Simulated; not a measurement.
# CuAs (element-swapped structure): how the settings move a single-point run

How sensitive is a single-point run of CuAs (element-swapped structure) to its settings? A reference run comes first, then three runs with altered input.

Computed with an electronic-structure code (reference: DFT r2SCAN, plane waves, PAW, scalar-relativistic, no spin polarisation, unless a step's input says otherwise).

1 further run of the same task is left out (it didn't finish).

**1. The structure to begin with**

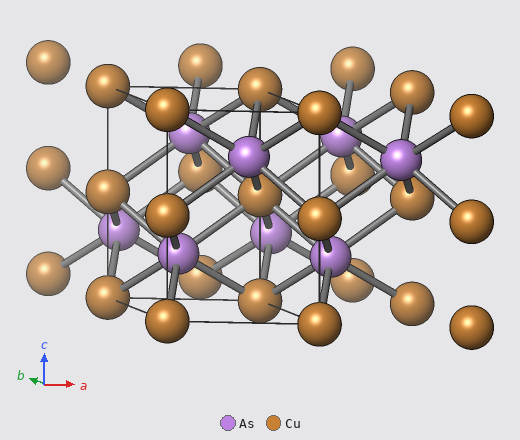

Start, viewed slightly off an axis; arsenic purple, copper orange. 2×2×1 cells are drawn. Atoms on the faces are drawn again on the opposite ones.

Coordinates:

```cif
data_structure
_symmetry_space_group_name_H-M 'P6_3/mmc'
_symmetry_Int_Tables_number 194
_cell_length_a 3.8744
_cell_length_b 3.8744
_cell_length_c 5.4185
_cell_angle_alpha 90.000
_cell_angle_beta 90.000
_cell_angle_gamma 120.000
_cell_volume 70.44
loop_
_atom_site_label
_atom_site_type_symbol
_atom_site_symmetry_multiplicity
_atom_site_Wyckoff_symbol
_atom_site_fract_x
_atom_site_fract_y
_atom_site_fract_z
_atom_site_occupancy
As1 As 2 c 0.33333 0.66667 0.25000 1
Cu1 Cu 2 a 0.00000 0.00000 0.00000 1
```

**2. Baseline**

input.yaml reads:

```yaml
crystal:
  lattice:
    - [3.87439537, 0.0, 0.0]
    - [-1.93719769, 3.35532911, 0.0]
    - [0.0, 0.0, 5.41853896]
  atoms:
    - { symbol: As, position: [0.3333, 0.6667, 0.25] }
    - { symbol: As, position: [0.6666, 0.3333, 0.75] }
    - { symbol: Cu, position: [0.0, 0.0, 0.0] }
    - { symbol: Cu, position: [0.0, 0.0, 0.5] }
  symmetry: { tolerance: 0.0003 }
kpoints:
  mp_grid: { grid: [5, 5, 4], shift: [0, 0, 0] }
magnetization:
  spin_polarized: false
scf:
  occupations: { method: fermi_dirac }
hamiltonian:
  pseudopotentials: { kind: paw }
  xc: r2scan
basis:
  ecutwfc: 500
output:
  forces: true
  stress: true
  eigenvalues: true
```

Launch:

```bash
$ dft run input.yaml --threads 1 --pin off --max-ram 2560MiB --backend cpu --events-out ev --progress --plain --runs-dir out
```

Standard output (excerpt; [...] marks lines left out):

```text
Warning: the atoms were moved onto the symmetric positions of the space group found under crystal.symmetry.tolerance 3.0e-4 (fractional; no operation is sought that the atoms, as they stand in a round, miss by more than twice it, and no atom is moved by as much as it), and the run uses [...]
Warning: RAYON_NUM_THREADS=1 ignored (pool sized by the plan → 1); use --threads N
[...]
Pseudopotentials: kind: paw
Pseudopotential: As, paw, valence charge 15, recommended cutoff 500 eV (meta_gga), As.paw
Pseudopotential: Cu, paw, valence charge 19, recommended cutoff 500 eV (meta_gga), Cu.paw
Functional definition: r2SCAN
[...]
Crystal: 4 atoms, lattice volume = 70.440 Å³
Basis set: ecut = 500 eV, 1753 PW (Γ), exchange–correlation on 120×120×160 points (64 copies of the dense FFT grid, shifted against one another)
Bands: 41, of which v1, the nominal top of the filled ones, is band 34 counted from 1 (33 counted from 0)
Symmetry: 24 space group operations
Space group: P63/mmc (ITA 194), of the structure as read, at distance tolerance 1.2e-3 Å
k-points: 15 of 100
[...]
SCF iter   1: F=—  HF=-22991.144529 eV  |F-HF|=—  |Δ(HF+E_count)|=         —  Δρ=2.76e-2  dr2=3.18e-1  dr2_τ=3.54e-3  ethr=1.77e-3  ⟨swp⟩=5.3  Hψ=2020  notcnv=0  defer=6
[...]
SCF iter   8: F=-22991.112095 eV  HF=-22991.112095 eV  |F-HF|=1.55e-9  |Δ(HF+E_count)|=   1.44e-7  Δρ=1.82e-6  dr2=2.43e-9  dr2_τ=3.59e-11  ethr=6.56e-11  ⟨swp⟩=2.4  Hψ=2070  notcnv=0
[...]
SCF converged after 8 iterations
Free energy (F): -22991.112095 eV
[...]
E sigma→0 (E₀):  -22991.076265 eV
Entropy (-TS):   -0.071661 eV (-17.915 meV/atom)
Fermi energy:    11.570559 eV
[...]
--- Forces (eV/Å), atoms counted from 1 ---
  atom   1  As    -0.00000000     0.00000000    -0.00000000
  atom   2  As     0.00000000    -0.00000000     0.00000000
  atom   3  Cu     0.00000000    -0.00000000     0.00000000
  atom   4  Cu     0.00000000     0.00000000     0.00000000
[...]
--- Stress (GPa, compression-positive) ---
       -7.595021      -0.000000      -0.000000
       -0.000000      -7.595021      -0.000000
       -0.000000      -0.000000     -13.169484
  P = ⅓ Tr σ = -9.4532 GPa (-94.532 kbar)
--- Band table (eV; the first three rows and the last of 15) ---
[...]
```

It took 9 s on 1 thread of AMD EPYC 7R43 (Zen 3), shared host; peak memory 0.59 GiB.

**3. Changed: xc_grid 3**

Changes to input.yaml since step 2:

```diff
@@ -22,2 +22,3 @@
   ecutwfc: 500
+  xc_grid: 3
 output:
```

Launch:

```bash
$ dft run input.yaml --threads 1 --pin off --max-ram 2560MiB --backend cpu --events-out ev --progress --plain --runs-dir out
```

Standard output (excerpt; [...] marks lines left out):

```text
Warning: the atoms were moved onto the symmetric positions of the space group found under crystal.symmetry.tolerance 3.0e-4 (fractional; no operation is sought that the atoms, as they stand in a round, miss by more than twice it, and no atom is moved by as much as it), and the run uses [...]
Warning: RAYON_NUM_THREADS=1 ignored (pool sized by the plan → 1); use --threads N
[...]
Pseudopotentials: kind: paw
Pseudopotential: As, paw, valence charge 15, recommended cutoff 500 eV (meta_gga), As.paw
Pseudopotential: Cu, paw, valence charge 19, recommended cutoff 500 eV (meta_gga), Cu.paw
Functional definition: r2SCAN
[...]
Crystal: 4 atoms, lattice volume = 70.440 Å³
Basis set: ecut = 500 eV, 1753 PW (Γ), exchange–correlation on 90×90×120 points (27 copies of the dense FFT grid, shifted against one another)
Bands: 41, of which v1, the nominal top of the filled ones, is band 34 counted from 1 (33 counted from 0)
Symmetry: 24 space group operations
Space group: P63/mmc (ITA 194), of the structure as read, at distance tolerance 1.2e-3 Å
k-points: 15 of 100
[...]
SCF iter   1: F=—  HF=-22991.144522 eV  |F-HF|=—  |Δ(HF+E_count)|=         —  Δρ=2.76e-2  dr2=3.18e-1  dr2_τ=3.54e-3  ethr=1.77e-3  ⟨swp⟩=5.3  Hψ=2020  notcnv=0  defer=6
[...]
SCF iter   8: F=-22991.112087 eV  HF=-22991.112087 eV  |F-HF|=1.54e-9  |Δ(HF+E_count)|=   1.45e-7  Δρ=1.82e-6  dr2=2.42e-9  dr2_τ=3.59e-11  ethr=6.55e-11  ⟨swp⟩=2.3  Hψ=2079  notcnv=0
[...]
SCF converged after 8 iterations
Free energy (F): -22991.112087 eV
[...]
E sigma→0 (E₀):  -22991.076257 eV
Entropy (-TS):   -0.071661 eV (-17.915 meV/atom)
Fermi energy:    11.570559 eV
[...]
--- Forces (eV/Å), atoms counted from 1 ---
  atom   1  As    -0.00000000     0.00000000    -0.00000000
  atom   2  As     0.00000000    -0.00000000     0.00000000
  atom   3  Cu    -0.00000000     0.00000000    -0.00000000
  atom   4  Cu     0.00000000     0.00000000     0.00000000
[...]
--- Stress (GPa, compression-positive) ---
       -7.595013       0.000000      -0.000000
       -0.000000      -7.595013      -0.000000
       -0.000000      -0.000000     -13.169487
  P = ⅓ Tr σ = -9.4532 GPa (-94.532 kbar)
--- Band table (eV; the first three rows and the last of 15) ---
[...]
```

Wall time 8.6 s (1 thread of AMD EPYC 7R43 (Zen 3), shared host); peak memory 0.49 GiB.

Changing the numerical grids leaves the energy as it was (0.0 meV/atom).

**4. Changing settings: eigensolver.kind davidson, hubbard.sites [{species: Cu, l: d, u_eff: 3.0}], hubbard.double_counting fll, basis.precision f64**

Changes to input.yaml since step 2:

```diff
@@ -17,2 +17,3 @@
   occupations: { method: fermi_dirac }
+  eigensolver: { kind: davidson }
 hamiltonian:
@@ -20,4 +21,6 @@
   xc: r2scan
+  hubbard: { sites: [{ species: Cu, l: d, u_eff: 3.0 }], double_counting: fll }
 basis:
   ecutwfc: 500
+  precision: f64
 output:
```

Launch:

```bash
$ dft run input.yaml --threads 1 --pin off --max-ram 2560MiB --backend cpu --events-out ev --progress --plain --runs-dir out
```

Standard output (excerpt; [...] marks lines left out):

```text
Warning: the atoms were moved onto the symmetric positions of the space group found under crystal.symmetry.tolerance 3.0e-4 (fractional; no operation is sought that the atoms, as they stand in a round, miss by more than twice it, and no atom is moved by as much as it), and the run uses [...]
Warning: RAYON_NUM_THREADS=1 ignored (pool sized by the plan → 1); use --threads N
As: projections on atomic orbitals take those of the free atom [Ar] 3d10 4s2 4p3, of charge +0.00 (hamiltonian.pseudopotentials.projection_atoms); the dataset's partial waves leave at most 1.7e-6 of an orbital's norm unspanned inside its sphere
Cu: projections on atomic orbitals take those of the free atom [Ne] 3s2 3p6 3d10 4s1, of charge +0.00 (hamiltonian.pseudopotentials.projection_atoms); the dataset's partial waves leave at most 2.0e-6 of an orbital's norm unspanned inside its sphere
[...]
Pseudopotentials: kind: paw
Pseudopotential: As, paw, valence charge 15, recommended cutoff 500 eV (meta_gga), As.paw
[...]
Space group: P63/mmc (ITA 194), of the structure as read, at distance tolerance 1.2e-3 Å
k-points: 15 of 100
[...]
SCF iter   1: F=—  HF=-22990.138444 eV  |F-HF|=—  |Δ(HF+E_count)|=         —  Δρ=3.75e-2  dr2=7.02e-1  dr2_τ=3.03e-3  ethr=9.32e-4  ⟨swp⟩=5.6  Hψ=3312  notcnv=0
[...]
SCF iter  10: F=-22990.240276 eV  HF=-22990.240276 eV  |F-HF|=1.05e-8  |Δ(HF+E_count)|=   3.72e-7  Δρ=8.60e-6  dr2=7.60e-8  dr2_τ=6.64e-10  ethr=3.35e-9  ⟨swp⟩=3.0  Hψ=1384  notcnv=0
[...]
SCF converged after 10 iterations
Free energy (F): -22990.240276 eV
[...]
E sigma→0 (E₀):  -22990.204278 eV
Entropy (-TS):   -0.071996 eV (-17.999 meV/atom)
Fermi energy:    11.423347 eV
[...]
--- Forces (eV/Å), atoms counted from 1 ---
  atom   1  As    -0.00000000     0.00000000    -0.00000000
  atom   2  As     0.00000000    -0.00000000     0.00000000
  atom   3  Cu    -0.00000000     0.00000000    -0.00000000
  atom   4  Cu     0.00000000    -0.00000000     0.00000000
[...]
--- Stress (GPa, compression-positive) ---
       -6.336702      -0.000000      -0.000000
        0.000000      -6.336702      -0.000000
       -0.000000      -0.000000     -12.993072
  P = ⅓ Tr σ = -8.5555 GPa (-85.555 kbar)
--- Band table (eV; the first three rows and the last of 15) ---
[...]
Occupation matrices written to <dir>
```

Wall time 16 s (1 thread of AMD EPYC 7R43 (Zen 3), shared host); peak memory 0.59 GiB.

Changing the solver, Hubbard U and arithmetic precision moves the energy by +218.0 meV/atom, and the pressure goes from -9.5 to -8.6 GPa. The U term adds an energy of its own, so the shift says nothing about which run is better. Cost: 10 SCF cycles against 8, 16 s against 9 s.

**5. Changed: chi_scale 0.0**

Changes to input.yaml since step 2:

```diff
@@ -17,2 +17,3 @@
   occupations: { method: fermi_dirac }
+  initial_density: { chi_scale: 0.0 }
 hamiltonian:
```

Launch:

```bash
$ dft run input.yaml --threads 1 --pin off --max-ram 2560MiB --backend cpu --events-out ev --progress --plain --runs-dir out
```

Standard output (excerpt; [...] marks lines left out):

```text
Warning: the atoms were moved onto the symmetric positions of the space group found under crystal.symmetry.tolerance 3.0e-4 (fractional; no operation is sought that the atoms, as they stand in a round, miss by more than twice it, and no atom is moved by as much as it), and the run uses [...]
Warning: RAYON_NUM_THREADS=1 ignored (pool sized by the plan → 1); use --threads N
[...]
Pseudopotentials: kind: paw
Pseudopotential: As, paw, valence charge 15, recommended cutoff 500 eV (meta_gga), As.paw
Pseudopotential: Cu, paw, valence charge 19, recommended cutoff 500 eV (meta_gga), Cu.paw
Functional definition: r2SCAN
[...]
Crystal: 4 atoms, lattice volume = 70.440 Å³
Basis set: ecut = 500 eV, 1753 PW (Γ), exchange–correlation on 120×120×160 points (64 copies of the dense FFT grid, shifted against one another)
Bands: 41, of which v1, the nominal top of the filled ones, is band 34 counted from 1 (33 counted from 0)
Symmetry: 24 space group operations
Space group: P63/mmc (ITA 194), of the structure as read, at distance tolerance 1.2e-3 Å
k-points: 15 of 100
[...]
SCF iter   1: F=—  HF=-22992.957060 eV  |F-HF|=—  |Δ(HF+E_count)|=         —  Δρ=1.75e-1  dr2=1.70e1  dr2_τ=6.18e-2  ethr=3.10e-3  ⟨swp⟩=4.9  Hψ=1954  notcnv=0
[...]
SCF iter  11: F=-22991.112095 eV  HF=-22991.112095 eV  |F-HF|=1.06e-8  |Δ(HF+E_count)|=   3.65e-8  Δρ=5.39e-6  dr2=2.22e-8  dr2_τ=9.64e-11  ethr=1.47e-10  ⟨swp⟩=8.7  Hψ=2630  notcnv=0
[...]
SCF converged after 11 iterations
Free energy (F): -22991.112095 eV
[...]
E sigma→0 (E₀):  -22991.076264 eV
Entropy (-TS):   -0.071661 eV (-17.915 meV/atom)
Fermi energy:    11.570540 eV
[...]
--- Forces (eV/Å), atoms counted from 1 ---
  atom   1  As    -0.00000000     0.00000000    -0.00000000
  atom   2  As     0.00000000    -0.00000000     0.00000000
  atom   3  Cu     0.00000000    -0.00000000     0.00000000
  atom   4  Cu    -0.00000000    -0.00000000     0.00000000
[...]
--- Stress (GPa, compression-positive) ---
       -7.595134       0.000000      -0.000000
        0.000000      -7.595134      -0.000000
       -0.000000      -0.000000     -13.169407
  P = ⅓ Tr σ = -9.4532 GPa (-94.532 kbar)
--- Band table (eV; the first three rows and the last of 15) ---
[...]
```

It took 8.7 s on 1 thread of AMD EPYC 7R43 (Zen 3), shared host; peak memory 0.56 GiB.

With the changed start the energy agrees within 0.5 meV/atom. Cost: 11 SCF cycles against 8.

**6. Side by side**

| run | ending | energy change | pressure (GPa) | gap (eV) | force (eV/Å) | cycles | time |
| --- | --- | --- | --- | --- | --- | --- | --- |
| reference | converged | 0 | -9.5 | 0.00 | 0.00 | 8 | 9 s |
| 1: xc_grid 3 | converged | 0.0 meV/atom | -9.5 | 0.00 | 0.00 | 8 | 8.6 s |
| 2: eigensolver.kind davidson, hubbard.sites [{species: Cu, l: d, u_eff: 3.0}], hubbard.double_counting fll, basis.precision f64 | converged | +218.0 meV/atom (U changed: no physical gain or loss) | -8.6 | 0.00 | 0.00 | 10 | 16 s |
| 3: chi_scale 0.0 | converged | 0.0 meV/atom | -9.5 | 0.00 | 0.00 | 11 | 8.7 s |

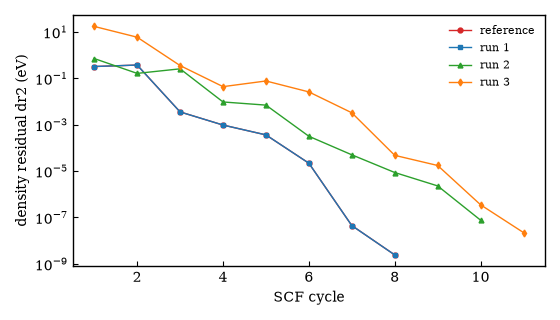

Residual by cycle in the longest SCF loop of each run; runs are numbered as in the table.

**Reading.** Of the converged runs whose energies compare with the reference's, none moves it noticeably. A changed U is a change of model: its shifts are not errors of convergence.

Caveats on the reference run: its mesh is coarse for a cell with so small a gap or none; the structure is made up and not relaxed.
